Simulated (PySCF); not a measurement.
**CH8BN2P (SMILES CNB(N)P): levels of theory compared**

Wanted: a comparison of 4 runs (HF/3-21G, HF/def2-SVP, B3LYP/6-31G*, r2SCAN/6-311+G**) of CH8BN2P. The job is set up through a Python script.

The calculation is run with PySCF 2.14.0.

**1. The structure to begin with**

The species is CH8BN2P (13 atoms), meant as a singlet with charge 0. SMILES: `CNB(N)P`. Geometry: relaxed at GFN2-xTB. This is one conformer, not always the lowest.

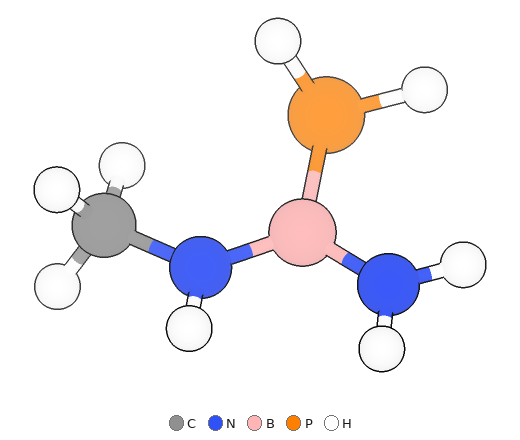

Viewed from a chosen angle; carbon grey, nitrogen blue, boron pink, phosphorus orange, hydrogen white.

**2. Energy and gradient at HF/3-21G (run 1)**

geometry.xyz reads:

```xyz
13

C     -1.233030    -0.046590     1.475300
N     -0.102890    -0.588130     0.760710
B      0.382420    -0.194820    -0.491690
N      1.481600    -0.856940    -1.060460
P     -0.486820     1.224670    -1.477840
H     -1.751330     0.666140     0.833230
H     -1.935770    -0.837950     1.751610
H     -0.917790     0.470240     2.388520
H      0.363290    -1.325980     1.268050
H      1.941210    -1.639890    -0.628440
H      1.844140    -0.642310    -1.971740
H     -0.187640     2.231460    -0.573720
H      0.602610     1.540100    -2.273530
```

calc.py reads:

```python
# CNB(N)P
from pyscf import gto

mol = gto.Mole()
mol.atom = 'geometry.xyz'
mol.verbose = 4
mol.spin = 0
mol.basis = '3-21g'
mol.max_memory = 1860
mol.build()

mf = mol.RHF()
mf.conv_tol = 1e-10
mf.kernel()
if not mf.converged:
    mf = mf.newton().run(mf.mo_coeff, mf.mo_occ)

etot = mf.e_tot
print(f'total energy: {etot:.8f} hartree')
grad = mf.nuc_grad_method().kernel()
dip = mf.dip_moment()
pop, q = mf.mulliken_pop()
```

Command:

```sh
$ OMP_NUM_THREADS=1 python calc.py
```

Output:

```text
PySCF version 2.14.0

[... 67 lines left out ...]
converged SCF energy = -514.207168093817
total energy: -514.20716809 hartree
[... 11 lines left out ...]
Dipole moment(X, Y, Z, Debye):  1.92687, -1.78243,  1.59417
[... 40 lines left out ...]
pop of  4 P 4s            1.05835
pop of  4 P 2px           1.96000
pop of  4 P 2py           1.95688
pop of  4 P 2pz           1.95594
pop of  4 P 3px           0.70459
pop of  4 P 3py           0.62666
pop of  4 P 3pz           0.60403
pop of  4 P 4px           0.77065
pop of  4 P 4py           0.27446
pop of  4 P 4pz           0.37066
pop of  5 H 1s            0.47523
pop of  5 H 2s            0.30047
pop of  6 H 1s            0.47669
pop of  6 H 2s            0.32630
pop of  7 H 1s            0.47683
pop of  7 H 2s            0.33187
pop of  8 H 1s            0.44543
pop of  8 H 2s            0.24445
pop of  9 H 1s            0.44612
pop of  9 H 2s            0.24702
pop of  10 H 1s           0.44604
pop of  10 H 2s           0.23140
pop of  11 H 1s           0.44534
pop of  11 H 2s           0.57541
pop of  12 H 1s           0.44840
pop of  12 H 2s           0.59915
 ** Mulliken atomic charges  **
charge of    0C =     -0.35084
charge of    1N =     -0.89928
charge of    2B =      0.74850
charge of    3N =     -0.95117
charge of    4P =     -0.03107
charge of    5H =      0.22430
charge of    6H =      0.19701
charge of    7H =      0.19130
charge of    8H =      0.31012
charge of    9H =      0.30686
charge of   10H =      0.32257
charge of   11H =     -0.02075
charge of   12H =     -0.04755
```

Run time: 6.3 s. Hardware: 1 thread of Intel Xeon at 2.50GHz (Skylake/Cascade Lake), shared host; peak memory 0.14 GiB.

**3. Energy and gradient at HF/def2-SVP (run 2)**

input.xyz reads:

```xyz
13

C     -1.233030    -0.046590     1.475300
N     -0.102890    -0.588130     0.760710
B      0.382420    -0.194820    -0.491690
N      1.481600    -0.856940    -1.060460
P     -0.486820     1.224670    -1.477840
H     -1.751330     0.666140     0.833230
H     -1.935770    -0.837950     1.751610
H     -0.917790     0.470240     2.388520
H      0.363290    -1.325980     1.268050
H      1.941210    -1.639890    -0.628440
H      1.844140    -0.642310    -1.971740
H     -0.187640     2.231460    -0.573720
H      0.602610     1.540100    -2.273530
```

calc.py reads:

```python
import pyscf.grad
from pyscf import gto

mol = gto.M(
    atom='input.xyz',
    verbose=4,
    max_memory=1860,
    basis='def2-svp',
)

mf = mol.RHF()
mf.conv_tol = 1e-10
mf.kernel()
if not mf.converged:
    mf = mf.newton().run(mf.mo_coeff, mf.mo_occ)

e_tot = mf.e_tot
print('E(%s) = %.9f' % ('HF', e_tot))
grad = mf.Gradients().kernel()
dip = mf.dip_moment()
pop, q = mf.mulliken_pop()
```

Command:

```sh
$ OMP_NUM_THREADS=1 python calc.py
```

Output:

```text
PySCF version 2.14.0

[... 69 lines left out ...]
converged SCF energy = -516.689015370119
[... 12 lines left out ...]
Dipole moment(X, Y, Z, Debye):  1.57092, -1.65241,  1.32585
[... 89 lines left out ...]
pop of  7 H 2pz           0.01329
pop of  8 H 1s            0.72744
pop of  8 H 2s            0.09188
pop of  8 H 2px           0.01319
pop of  8 H 2py           0.02094
pop of  8 H 2pz           0.01396
pop of  9 H 1s            0.72037
pop of  9 H 2s            0.10280
pop of  9 H 2px           0.01478
pop of  9 H 2py           0.02244
pop of  9 H 2pz           0.01336
pop of  10 H 1s           0.71835
pop of  10 H 2s           0.09182
pop of  10 H 2px          0.01325
pop of  10 H 2py          0.01156
pop of  10 H 2pz          0.02617
pop of  11 H 1s           0.74730
pop of  11 H 2s           0.28138
pop of  11 H 2px          0.00423
pop of  11 H 2py          0.00898
pop of  11 H 2pz          0.00713
pop of  12 H 1s           0.75378
pop of  12 H 2s           0.29021
pop of  12 H 2px          0.01027
pop of  12 H 2py          0.00307
pop of  12 H 2pz          0.00665
 ** Mulliken atomic charges  **
charge of    0C =      0.15007
charge of    1N =     -0.37980
charge of    2B =      0.14992
charge of    3N =     -0.25971
charge of    4P =     -0.03462
charge of    5H =      0.04126
charge of    6H =      0.02461
charge of    7H =      0.02360
charge of    8H =      0.13259
charge of    9H =      0.12625
charge of   10H =      0.13884
charge of   11H =     -0.04902
charge of   12H =     -0.06397
```

Run time: 32 s. Hardware: 1 thread of Intel Xeon at 2.50GHz (Skylake/Cascade Lake), shared host; peak memory 0.28 GiB.

**4. Energy and forces at B3LYP/6-31G(d) (Cartesian functions) (run 3)**

input.xyz: that of step 3 with these lines changed.

```diff
@@ -1,3 +1,3 @@
 13
-
+CH8BN2P
 C     -1.233030    -0.046590     1.475300
```

input.py reads:

```python
# CNB(N)P
import pyscf.grad
from pyscf import gto, dft

mol = gto.M(
    atom='input.xyz',
    cart=True,
    max_memory=1860,
    spin=0,
    charge=0,
    basis='6-31g*',
    verbose=4,
)

calc0 = dft.RKS(mol, xc='b3lyp')
calc0.conv_tol = 1e-10
calc0.grids.level = 5
calc0.kernel()
if not calc0.converged:
    calc0 = calc0.newton().run(calc0.mo_coeff, calc0.mo_occ)

etot = calc0.e_tot
print('E(%s) = %.9f' % ('B3LYP', etot))
grad = calc0.Gradients().kernel()
calc0.analyze()
```

Command:

```sh
$ OMP_NUM_THREADS=1 python input.py
```

Output:

```text
PySCF version 2.14.0

[... 98 lines left out ...]
Nuclear Repulsion Energy =             216.962753685591053
[... 10 lines left out ...]
MO #5   energy= -6.74021085423808  occ= 2
[... 8 lines left out ...]
MO #14  energy= -0.517983172020418 occ= 2
[... 8 lines left out ...]
MO #23  energy= -0.233693928037614 occ= 2
[... 8 lines left out ...]
MO #32  energy= 0.166798832878394  occ= 0
[... 8 lines left out ...]
MO #41  energy= 0.458059587029827  occ= 0
[... 8 lines left out ...]
MO #50  energy= 0.710378627183024  occ= 0
[... 8 lines left out ...]
MO #59  energy= 0.912691670128774  occ= 0
[... 8 lines left out ...]
MO #68  energy= 1.24657845704281   occ= 0
[... 8 lines left out ...]
MO #77  energy= 1.90411718375506   occ= 0
[... 8 lines left out ...]
MO #86  energy= 2.42331922882305   occ= 0
[... 8 lines left out ...]
MO #95  energy= 4.30035571845689   occ= 0
[... 72 lines left out ...]
pop of  4  P 4px          0.00393
pop of  4  P 4py          0.01125
pop of  4  P 4pz          0.01009
pop of  4  P 3dxx         0.00342
pop of  4  P 3dxy         0.00419
pop of  4  P 3dxz         0.00838
pop of  4  P 3dyy         0.00211
pop of  4  P 3dyz         0.00858
pop of  4  P 3dzz         0.00058
pop of  5  H 1s           0.88150
pop of  5  H 2s           0.00772
pop of  6  H 1s           0.89625
pop of  6  H 2s           0.00749
pop of  7  H 1s           0.90028
pop of  7  H 2s           0.00740
pop of  8  H 1s           0.78518
pop of  8  H 2s           0.01192
pop of  9  H 1s           0.77940
pop of  9  H 2s           0.01238
pop of  10  H 1s          0.76758
pop of  10  H 2s          0.01226
pop of  11  H 1s          0.99395
pop of  11  H 2s          0.00556
pop of  12  H 1s          1.00217
pop of  12  H 2s          0.00522
 ** Mulliken atomic charges  **
charge of    0C =     -0.19376
charge of    1N =     -0.30029
charge of    2B =      0.04527
charge of    3N =     -0.44172
charge of    4P =     -0.03323
charge of    5H =      0.11078
charge of    6H =      0.09625
charge of    7H =      0.09232
charge of    8H =      0.20290
charge of    9H =      0.20822
charge of   10H =      0.22015
charge of   11H =      0.00050
charge of   12H =     -0.00739
Dipole moment(X, Y, Z, Debye):  1.78307, -1.72379,  1.40418
```

It took 78 s on 1 thread of Intel Xeon at 2.50GHz (Skylake/Cascade Lake), shared host; peak memory 0.97 GiB.

**5. Energy and forces at r2SCAN/6-311+G(d,p) (run 4)**

geometry.xyz: that of step 2 with these lines changed.

```diff
@@ -1,3 +1,3 @@
 13
-
+CH8BN2P
 C     -1.233030    -0.046590     1.475300
```

calc.py reads:

```python
import pyscf.grad
from pyscf import gto, dft

system = gto.M(
    atom='geometry.xyz',
    max_memory=1860,
    basis='6-311+g**',
    charge=0,
    verbose=4,
)

mf = dft.RKS(system, xc='r2scan')
mf.conv_tol = 1e-10
mf.grids.level = 5
mf.kernel()
if not mf.converged:
    mf = mf.newton().run(mf.mo_coeff, mf.mo_occ)

e_tot = mf.e_tot
print('E = %.10f Eh' % e_tot)
grad = mf.Gradients().kernel()
mf.analyze()
```

Command:

```sh
$ OMP_NUM_THREADS=1 python calc.py
```

Output:

```text
PySCF version 2.14.0

[... 109 lines left out ...]
MO #1   energy= -76.7066627136917  occ= 2
[... 14 lines left out ...]
MO #16  energy= -0.460922307800131 occ= 2
[... 14 lines left out ...]
MO #31  energy= 0.0548862179844669 occ= 0
[... 14 lines left out ...]
MO #46  energy= 0.188908759153493  occ= 0
[... 14 lines left out ...]
MO #61  energy= 0.408822075807021  occ= 0
[... 14 lines left out ...]
MO #76  energy= 0.706246372924793  occ= 0
[... 14 lines left out ...]
MO #91  energy= 1.09097180483724   occ= 0
[... 14 lines left out ...]
MO #106 energy= 1.63352269884715   occ= 0
[... 14 lines left out ...]
MO #121 energy= 2.12422654622576   occ= 0
[... 14 lines left out ...]
MO #136 energy= 2.66533748511887   occ= 0
[... 14 lines left out ...]
MO #151 energy= 3.91306152852934   occ= 0
[... 14 lines left out ...]
MO #166 energy= 163.556447649552   occ= 0
[... 143 lines left out ...]
pop of  8 H 2pz           0.00071
pop of  9 H 1s            0.75805
pop of  9 H 2s            0.00616
pop of  9 H 3s            0.00453
pop of  9 H 2px           0.00108
pop of  9 H 2py           0.00131
pop of  9 H 2pz           0.00060
pop of  10 H 1s           0.74627
pop of  10 H 2s           0.00611
pop of  10 H 3s           0.00461
pop of  10 H 2px          0.00111
pop of  10 H 2py          0.00101
pop of  10 H 2pz          0.00105
pop of  11 H 1s           0.97299
pop of  11 H 2s           0.00557
pop of  11 H 3s           0.00117
pop of  11 H 2px          0.00082
pop of  11 H 2py          0.00202
pop of  11 H 2pz          0.00159
pop of  12 H 1s           0.98158
pop of  12 H 2s           0.00554
pop of  12 H 3s           0.00102
pop of  12 H 2px          0.00259
pop of  12 H 2py          0.00052
pop of  12 H 2pz          0.00116
 ** Mulliken atomic charges  **
charge of    0C =     -0.22452
charge of    1N =     -0.33536
charge of    2B =      0.07424
charge of    3N =     -0.49834
charge of    4P =     -0.06793
charge of    5H =      0.12170
charge of    6H =      0.11150
charge of    7H =      0.10712
charge of    8H =      0.22004
charge of    9H =      0.22827
charge of   10H =      0.23984
charge of   11H =      0.01585
charge of   12H =      0.00759
Dipole moment(X, Y, Z, Debye):  1.55750, -1.53052,  1.39571
```

Run time: 4.5 min. Hardware: 1 thread of Intel Xeon at 2.50GHz (Skylake/Cascade Lake), shared host; peak memory 2.2 GiB.

**6. The series**

| run | level | Cartesian functions | integration grid | energy (Eh) | dipole moment (D) | HOMO energy (eV) | LUMO energy (eV) | wall time |
| --- | --- | --- | --- | --- | --- | --- | --- | --- |
| 1 | HF/3-21G | no | – | -514.207168 | 3.07 | -9.27 | 5.41 | 6.3 s |
| 2 | HF/def2-SVP | no | – | -516.689015 | 2.64 | -9.37 | 4.55 | 32 s |
| 3 | B3LYP/6-31G* (Cartesian functions) | yes | 5 | -518.696869 | 2.85 | -6.02 | 1.34 | 78 s |
| 4 | r2SCAN/6-311+G** | no | 5 | -518.628959 | 2.59 | -5.58 | -0.03 | 4.5 min |

**7. Results**

| quantity | value |
| --- | --- |
| run 4: total energy | -518.62896 Eh |
| run 4: dipole moment | 2.59 D |
| run 4: HOMO energy | -5.58 eV |
| run 4: LUMO energy | -0.03 eV |
| run 4: HOMO–LUMO gap | 5.55 eV |
| run 4: largest force on an atom | 1.113 eV/Å |

What this shows: The dipole moment (its size) runs from 2.59 D (r2SCAN/6-311+G**) to 3.07 D (HF/3-21G). The two ends differ in method and basis. The HOMO–LUMO gap runs from 5.55 eV (r2SCAN/6-311+G**) to 14.68 eV (HF/3-21G). Totals of different functionals can't be ranked against each other. All runs together took 6.5 min, the longest 4.5 min.
